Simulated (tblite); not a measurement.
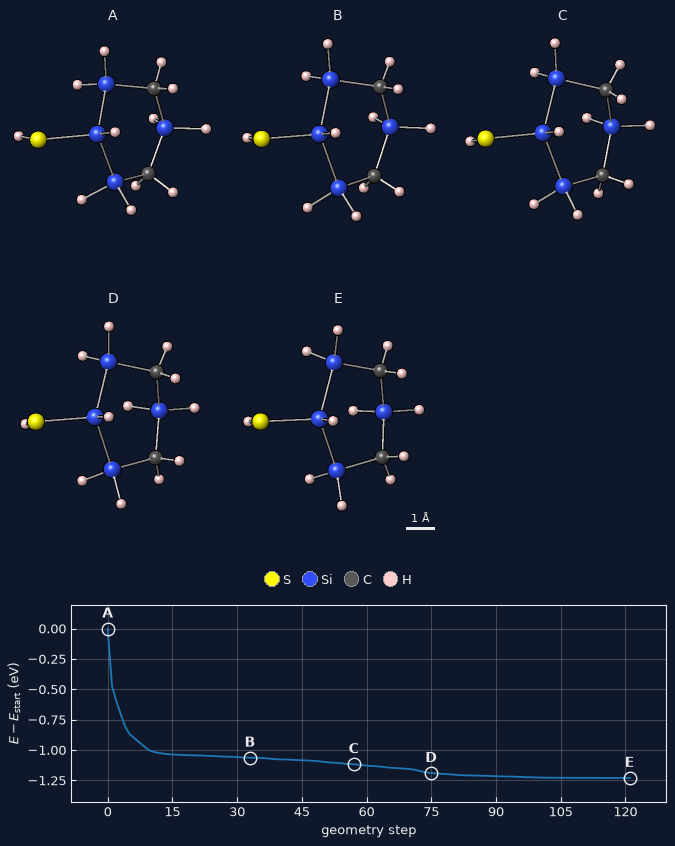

Frames of a relaxation of C2H12SSi4, marked on the history of the run. The picture is a ball-and-stick view, seen from a free direction.

All numbers below come from GFN2-xTB geometry optimisation, gas phase in tblite. 

Q: What happens along the run?

A: The largest move after the best rigid fit is that of an H atom, 1.31 Å. By element the largest moves are H 1.31 Å, C 0.48 Å, Si 0.30 Å, S 0.11 Å. Some distances before and after: Si–Si 2.197 → 2.330 Å, Si–Si 2.229 → 2.331 Å, C–Si 1.803 → 1.904 Å, H–S 1.413 → 1.324 Å. Bond angles that change, for instance: Si–S–H 110.2° → 96.8°, Si–Si–C 117.7° → 105.1°, C–Si–C 120.6° → 110.1°. Groups turn about C–Si by about 65°, C–Si by about 55°, C–Si by about 25°. After 121 geometry steps the energy has fallen by 1.229 eV. Cost: 1.3 s on 1 thread of Arm Neoverse V2, on a shared host. From step 0 to 33: an H atom moves most (0.37 Å), energy −1.063 eV. From step 33 to 57: an H atom moves most (0.52 Å), energy −0.054 eV. From step 57 to 75: an H atom moves most (0.48 Å), energy −0.073 eV. From step 75 to 121: an H atom moves most (0.30 Å), energy −0.040 eV.

| step | E − E(0), eV |
| --- | --- |
| 0 | 0.0000 |
| 1 | -0.4720 |
| 2 | -0.5979 |
| 3 | -0.7019 |
| 4 | -0.8025 |
| 5 | -0.8661 |
| 6 | -0.8961 |
| 7 | -0.9268 |
| 8 | -0.9561 |
| 9 | -0.9854 |
| 10 | -1.0076 |
| 16 | -1.0377 |
| 22 | -1.0454 |
| 28 | -1.0544 |
| 33 | -1.0625 |
| 39 | -1.0747 |
| 45 | -1.0839 |
| 51 | -1.1005 |
| 57 | -1.1164 |
| 63 | -1.1348 |
| 68 | -1.1506 |
| 74 | -1.1845 |
| 80 | -1.2012 |
| 86 | -1.2103 |
| 92 | -1.2168 |
| 98 | -1.2238 |
| 103 | -1.2272 |
| 109 | -1.2284 |
| 115 | -1.2290 |
| 121 | -1.2292 |
